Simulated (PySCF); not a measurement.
## Spin–spin coupling calculation, with input and output: C$_{4}$H$_{6}$N$_{2}$O

C$_{4}$H$_{6}$N$_{2}$O, computed with CAM-B3LYP/MINI indirect spin-spin coupling, non-relativistic, gas phase (PySCF 2.14.0).

The geometry comes from this level: GFN2-xTB. It belongs to a series of runs on one base structure; here: CAM-B3LYP/MINI; damp 0.3. Figures and captions count atoms from 1; the log counts them from 0 in places.

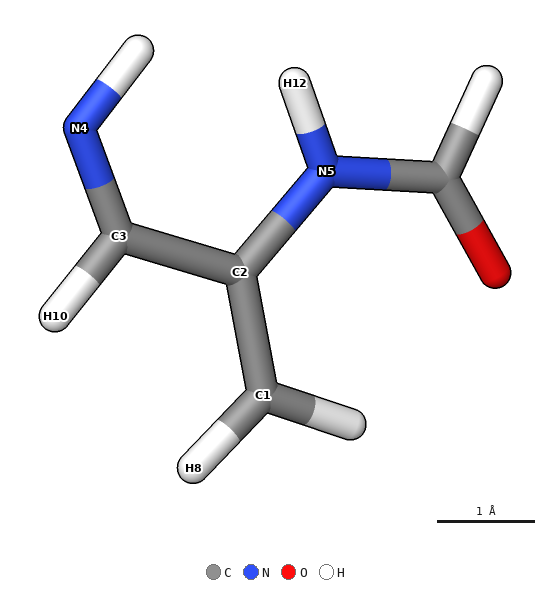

The structure (stick view, seen at a tilt; atoms are numbered from 1 in the order of the input). Bond lengths as drawn: C–C 1.34 to 1.47 Å, C–H 1.07 to 1.11 Å, C–N 1.26 to 1.40 Å, C–O 1.20 Å and H–N 1.01 to 1.02 Å.

## Summary

| quantity | value |
| --- | --- |
| outcome | converged |
| total energy | −337.857908 hartree |
| HOMO | −9.99 eV |
| LUMO | −1.79 eV |
| dipole moment | 2.21 D |
| hardware | 1 CPU thread, shared host |
| wall time | 15 s |
| peak memory | 0.46 GiB |

## Notes

Settings noted for this run: CAM-B3LYP/MINI; damp 0.3.

## Input
```
{"job": {"kind": "j", "xc": "CAM-B3LYP", "basis": "MINI", "scf": {"damp": 0.3}}, "charge": 0, "multiplicity": 1}
C     -0.303014     1.608183    -0.301651
C     -0.353880     0.280990    -0.150108
C     -1.592857    -0.452199    -0.458457
N     -1.850129    -1.681698    -0.389708
N      0.721047    -0.497818     0.295755
C      1.963970    -0.079684     0.643115
O      2.377125     1.048243     0.631642
H     -1.167247     2.146268    -0.648403
H      0.586136     2.170610    -0.085563
H     -2.407470     0.180413    -0.797433
H     -1.098221    -2.294846    -0.072901
H      0.529654    -1.490072     0.361051
H      2.590498    -0.937904     0.954933
```

The first line tells a small driver script what to run in PySCF; the rest is the geometry in Å.

Run as:
```bash
OMP_NUM_THREADS=1 python <driver script> task.json out
```

## The program's output
```
damping 0.30 in the first 6 cycles
final grid: 110256 points
cycle   1  E = -337.6570457726  dE =  1.878e+00  |g| = 7.415e-01  |ddm| = 5.770e+00
cycle   2  E = -337.7464551586  dE = -8.941e-02  |g| = 6.485e-01  |ddm| = 1.885e+00
cycle   3  E = -337.7955837049  dE = -4.913e-02  |g| = 4.539e-01  |ddm| = 1.451e+00
cycle   4  E = -337.8226377593  dE = -2.705e-02  |g| = 3.609e-01  |ddm| = 1.091e+00
cycle   5  E = -337.8383973630  dE = -1.576e-02  |g| = 2.599e-01  |ddm| = 8.279e-01
cycle   6  E = -337.8114290107  dE =  2.697e-02  |g| = 4.133e-01  |ddm| = 8.937e-01
cycle   7  E = -337.7647401459  dE =  4.669e-02  |g| = 5.633e-01  |ddm| = 1.308e+00
cycle   8  E = -337.8577717138  dE = -9.303e-02  |g| = 2.172e-02  |ddm| = 7.826e-01
cycle   9  E = -337.8578853258  dE = -1.136e-04  |g| = 8.300e-03  |ddm| = 4.031e-02
cycle  10  E = -337.8579065780  dE = -2.125e-05  |g| = 1.819e-03  |ddm| = 1.438e-02
cycle  11  E = -337.8579077804  dE = -1.202e-06  |g| = 4.305e-04  |ddm| = 3.205e-03
cycle  12  E = -337.8579078628  dE = -8.235e-08  |g| = 1.891e-04  |ddm| = 1.187e-03
cycle  13  E = -337.8579078740  dE = -1.125e-08  |g| = 5.602e-05  |ddm| = 3.774e-04
cycle  14  E = -337.8579078749  dE = -9.085e-10  |g| = 2.054e-05  |ddm| = 9.283e-05
converged SCF energy = -337.8579078749

Indirect spin-spin couplings (Hz)
  i      j    bonds     total        FC       PSO       DSO        SD
  0 C    1 C    1     46.446    54.684    -8.501     0.263         -
  0 C    2 C    2     -2.215    -2.244     0.029     0.000         -
  0 C    3 N    3     -4.460    -2.044    -0.532     0.039    -1.922
  0 C    4 N    2      0.027     0.061     0.522     0.006    -0.563
  0 C    5 C    3     -0.453    -0.250    -0.195    -0.009         -
  0 C    6 O    4     -3.433    -2.598    -0.819    -0.017         -
  0 C    7 H    1     90.955    90.377    -0.367     0.945         -
  0 C    8 H    1     91.757    90.986    -0.233     1.003         -
  0 C    9 H    3      1.217     1.359    -0.221     0.079         -
  0 C   10 H    4     -1.432    -1.278     0.192    -0.345         -
  0 C   11 H    3      1.565     2.489    -0.306    -0.619         -
  0 C   12 H    4     -0.705    -0.250    -0.056    -0.399         -
  1 C    2 C    1     28.712    30.589    -2.194     0.317         -
  1 C    3 N    2      1.933     1.005     0.155     0.013     0.760
  1 C    4 N    1     -9.803   -11.645     1.845    -0.142     0.138
  1 C    5 C    2     -1.084    -0.883    -0.188    -0.012         -
  1 C    6 O    3      0.709     0.835    -0.129     0.003         -
  1 C    7 H    2     -4.678    -2.774    -1.670    -0.234         -
  1 C    8 H    2     -6.638    -4.874    -1.557    -0.207         -
  1 C    9 H    2      3.788     4.126    -0.324    -0.014         -
  1 C   10 H    3      4.527     4.591    -0.126     0.063         -
  1 C   11 H    2     -1.574    -0.774    -0.600    -0.200         -
  1 C   12 H    3      3.947     4.440    -0.047    -0.446         -
  2 C    3 N    1      2.093    -2.557     7.064    -0.087    -2.326
  2 C    4 N    2     -0.847    -0.808     0.041    -0.016    -0.065
  2 C    5 C    3      1.220     1.257     0.025    -0.062         -
  2 C    6 O    4     -0.205    -0.257     0.020     0.032         -
  2 C    7 H    3      3.763     3.637    -0.018     0.144         -
  2 C    8 H    3      5.719     6.084     0.020    -0.386         -
  2 C    9 H    1    103.509   102.266     0.030     1.213         -
  2 C   10 H    2     -8.460    -5.233    -2.657    -0.571         -
  2 C   11 H    3      0.190     0.341    -0.344     0.193         -
  2 C   12 H    4      0.320     0.573     0.007    -0.261         -
  3 N    4 N    3     -0.662    -0.497    -0.047     0.002    -0.120
  3 N    6 O    5     -0.334    -0.079     0.023    -0.013    -0.265
  3 N    7 H    4      0.896     0.713     0.002     0.116     0.066
  3 N    8 H    4      1.143     0.822     0.054     0.151     0.116
  3 N    9 H    2     -6.390    -8.548     2.040     0.165    -0.047
  3 N   10 H    1    -12.666   -14.337     1.935    -0.446     0.181
  3 N   11 H    4     -0.277    -0.627     0.446    -0.146     0.050
  4 N    5 C    1     -6.981    -9.401     2.361    -0.139     0.199
  4 N    6 O    2     -2.788     0.831    -4.310    -0.012     0.703
  4 N    7 H    3     -1.741    -2.051     0.135     0.178    -0.004
  4 N    8 H    3     -0.982    -1.147     0.138    -0.016     0.042
  4 N    9 H    3     -0.923    -1.090     0.009     0.159    -0.001
  4 N   11 H    1    -42.139   -40.318    -1.221    -0.629     0.029
  4 N   12 H    2     -7.598    -8.104     0.471     0.028     0.008
  5 C    6 O    1     37.640    26.065    11.732    -0.157         -
  5 C    7 H    4     -0.424     0.022    -0.089    -0.358         -
  5 C    8 H    4     -0.285     0.035    -0.396     0.076         -
  5 C   11 H    2     -1.296    -0.228    -0.755    -0.313         -
  5 C   12 H    1    103.002   101.303     0.312     1.387         -
  6 O    7 H    5      0.195     0.175    -0.115     0.135         -
  6 O    8 H    5      1.720     1.688     0.312    -0.279         -
  6 O    9 H    5      0.222     0.026     0.063     0.133         -
  6 O   10 H    6      0.173    -0.094     0.163     0.104         -
  6 O   11 H    3      3.233     0.655     2.193     0.385         -
  6 O   12 H    2      1.855    -1.724     3.290     0.289         -
  7 H    8 H    2     -7.282    -5.276     0.688    -2.694         -
  7 H    9 H    4      0.866    -0.487    -0.436     1.789         -
  7 H   10 H    5     -0.790     0.374     0.206    -1.371         -
  7 H   11 H    4     -1.096     0.691     0.245    -2.032         -
  7 H   12 H    5     -1.033     0.337     0.235    -1.606         -
  8 H    9 H    4     -1.649    -0.411     0.191    -1.429         -
  8 H   10 H    5     -0.668     0.365     0.170    -1.204         -
  8 H   11 H    4     -2.122    -0.120     0.201    -2.203         -
  8 H   12 H    5     -1.333     0.035     0.156    -1.524         -
  9 H   10 H    3     11.189    15.290    -0.307    -3.794         -
  9 H   11 H    4     -1.303     0.175     0.252    -1.730         -
  9 H   12 H    5     -0.536     0.530     0.243    -1.308         -
 10 H   11 H    5      4.092     0.071    -0.917     4.937         -
 10 H   12 H    6      0.197     0.060    -0.051     0.188         -
 11 H   12 H    3     -0.261    -0.465    -0.348     0.552         -
```

Hardware used: one thread of Arm Neoverse N1. The machine was shared with other jobs.
